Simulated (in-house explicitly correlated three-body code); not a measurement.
Two electrons around a point charge Z = 35.515. Computed variationally in 260 exponentially correlated functions with an in-house code, non-relativistic, converged to about 10⁻⁸ of the energy. Wanted, and plotted below: the bound S and P states that converged, by term and principal number n, on a logarithmic scale of binding.

The ground state is bound by 16.56 keV. The n = 2 states drawn run, from the deepest, 2 ³S (4110 eV), 2 ³P (4074 eV), 2 ¹S (4069 eV), 2 ¹P (4043 eV). Exchange puts 2 ³S below 2 ¹S by 40.6 eV and 2 ³P below 2 ¹P by 30.7 eV. Quantum defects n − (Z − 1)/√(2 E(binding)): 2 ³S 0.014, 2 ³P 0.005, 2 ¹S 0.004, 2 ¹P −0.002.

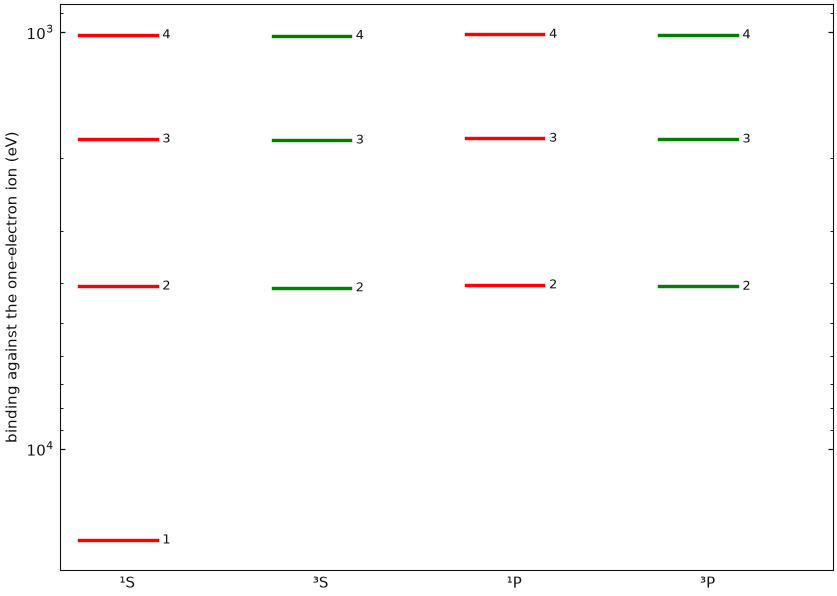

The calculation behind this took 69 s on one thread of Arm Neoverse N1. The host was shared, so the time is rough.
